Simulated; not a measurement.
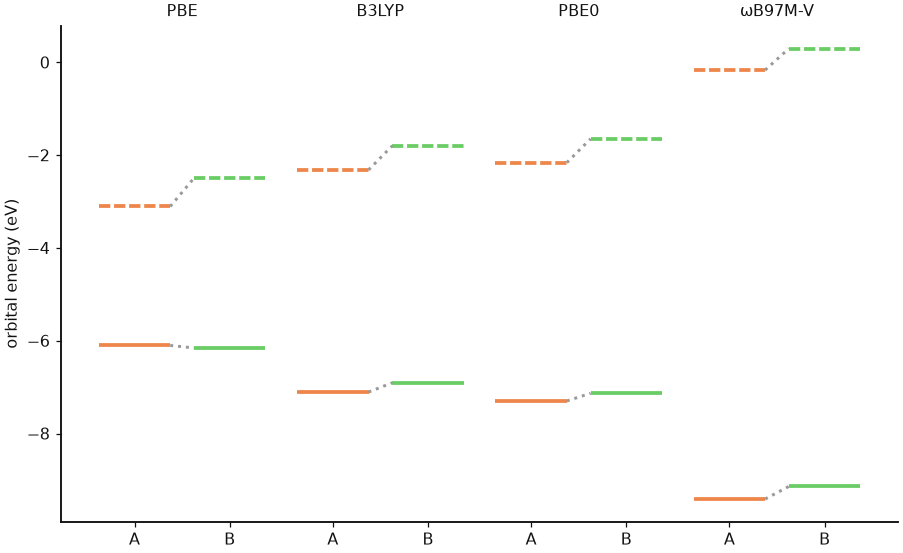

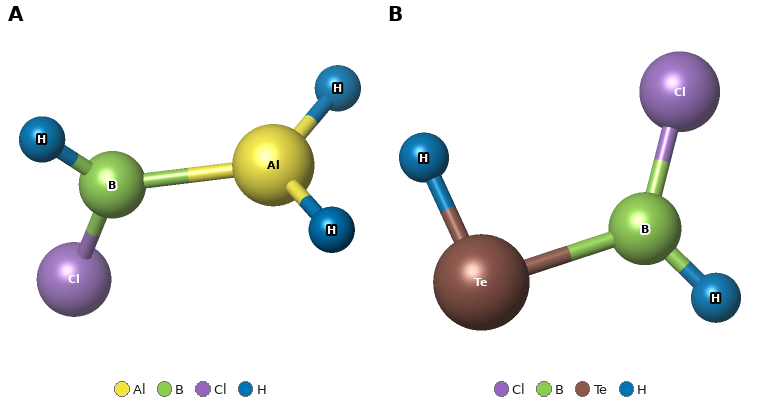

One change: A, AlBH₃Cl (SMILES [AlH2][BH]Cl), becomes B, BH₂TeCl (SMILES ClB[TeH]). AlH₂ on B is replaced by TeH. HOMO (solid) and LUMO (dashed) computed in def2-TZVPP at PBE0-D4/def2-TZVP geometries, both minima by their frequencies, gas phase. Empty levels above zero depend strongly on the basis.

What does the change do to HOMO and LUMO?

Answer. PBE: the HOMO falls by 0.05 eV, the LUMO rises by 0.61 eV, and the separation goes from 3.00 to 3.66 eV. B3LYP: the HOMO rises by 0.20 eV, the LUMO rises by 0.52 eV, and the separation goes from 4.79 to 5.11 eV. PBE0: the HOMO rises by 0.17 eV, the LUMO rises by 0.51 eV, and the separation goes from 5.14 to 5.48 eV. ωB97M-V: the HOMO rises by 0.27 eV, the LUMO rises by 0.46 eV, and the separation goes from 9.25 to 9.44 eV.

Do the functionals agree on the effect?

Answer. Not on every direction; the HOMO shift lies between −0.05 and 0.27 eV and the LUMO shift between 0.46 and 0.61 eV, while the separations themselves differ by up to 6.3 eV between functionals.

Note: core potentials past krypton; spin-orbit coupling is left out, and with Te it can shift these values.
